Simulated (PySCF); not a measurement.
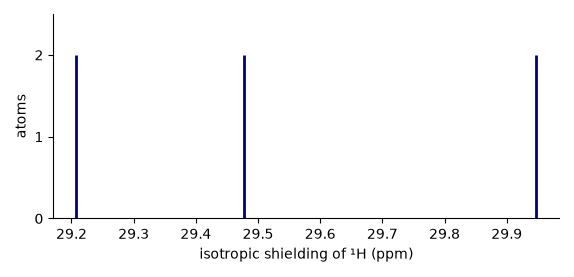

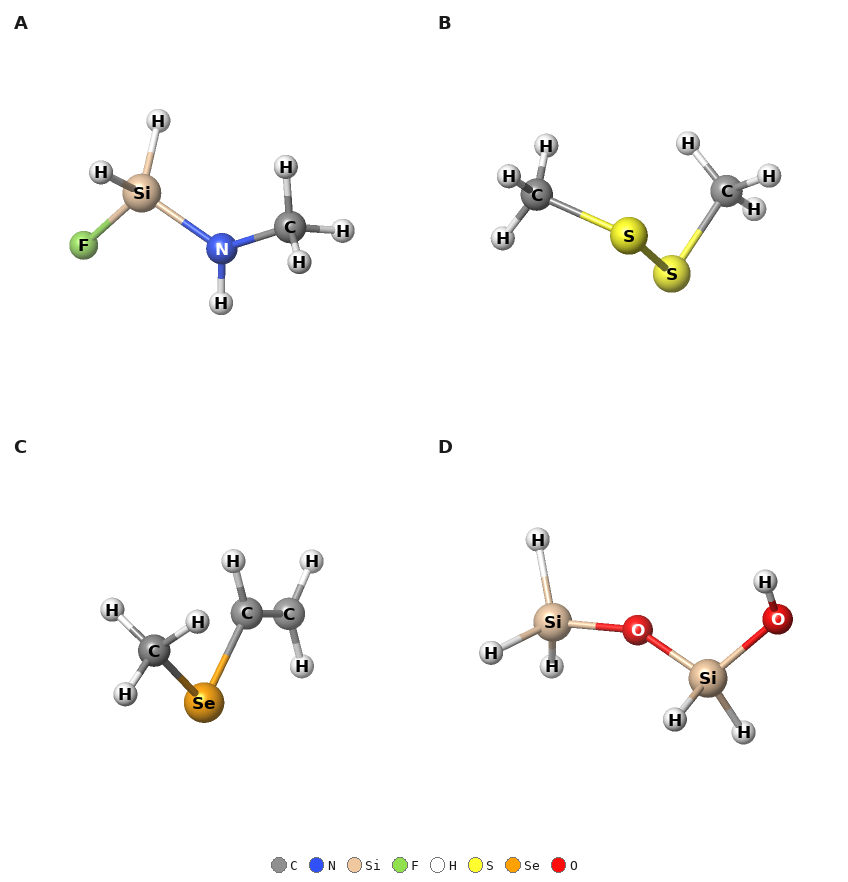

The sticks are computed shieldings of one of the molecules, for one fixed geometry (GFN2-xTB) with near-equal lines merged to their mean. Low shielding means a high chemical shift. Method: GIAO PBE0/pcSseg-1 NMR shielding, non-relativistic, gas phase (PySCF 2.14.0).

Which molecule gives this pattern?

Answer. B, `CSSC`. Its 6 H atoms give lines at 29.21 (2 atoms), 29.48 (2 atoms), 29.95 (2 atoms) ppm.

The geometry is semi-empirical. Around Se such bond lengths and angles can be off by a tenth of an ångström or more and by several degrees, and values that hang on the shape move with them.

Cost: 4 timed runs behind this (PBE0/pcSseg-1 NMR shielding; inputs of 10 atoms) took 5.8 to 14 s of wall time each, on one thread (processor not recorded).
